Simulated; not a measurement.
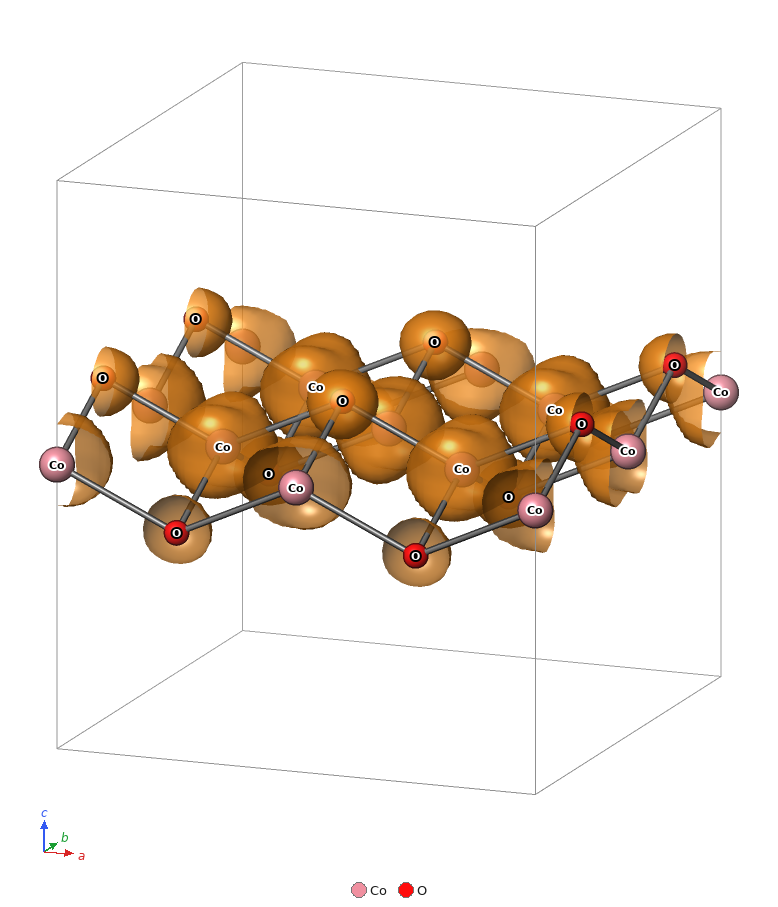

Figure 1: CoO (slab). Isosurface of the magnetisation density (up minus down) at +0.3 e/Å³ (orange), seen slightly off an axis. Sticks mark near contacts.

Spin-polarised.

These are results of DFT r2SCAN, scalar-relativistic, plane waves, PAW, not measurements.

Which atoms carry the moments, and with what signs?

The spin density sits on Co: +2.4 μB (×2) in one cell of 4 atoms, with smaller moments on other sites: O (up to +0.41 μB): parallel moments (a ferromagnetic arrangement) in this solution. The cell of the calculation (4 atoms) carries 6.0 μB of net spin moment.

Timing: the r2SCAN single point behind this (4 atoms in its input) took 8.8 min on 2 threads of Intel Xeon 6975P-C (Granite Rapids), with a peak memory of 3.1 GiB. The host was shared, so the time is rough. The program was a development build.
